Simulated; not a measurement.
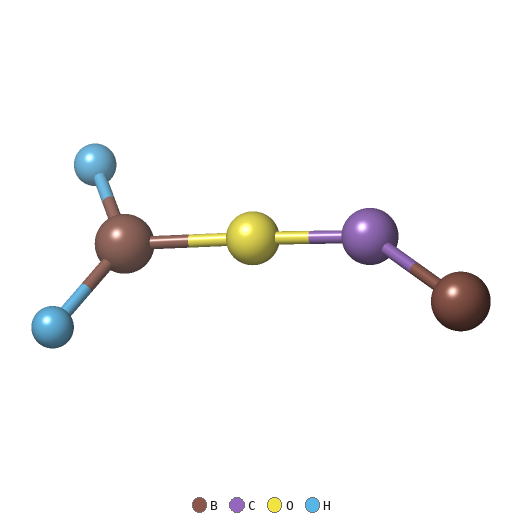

Every bond is drawn as one stick, whatever its order.

Computed geometry: PBE0-D4/def2-TZVP optimisation. No frequency run is at hand to confirm it as a minimum.

What does the picture show?

The molecule is CH₂B₂O. The point group is Cs. All atoms lie on one plane. Coordination: 1 C bent; 1 O linear; 1 B trigonal planar.

The PBE0-D4/def2-TZVP run behind this (6 atoms in its input) took 17 s of wall time on 2 threads of Intel Xeon Platinum 8259CL. The host was shared, so the time is rough. The program was a development build.
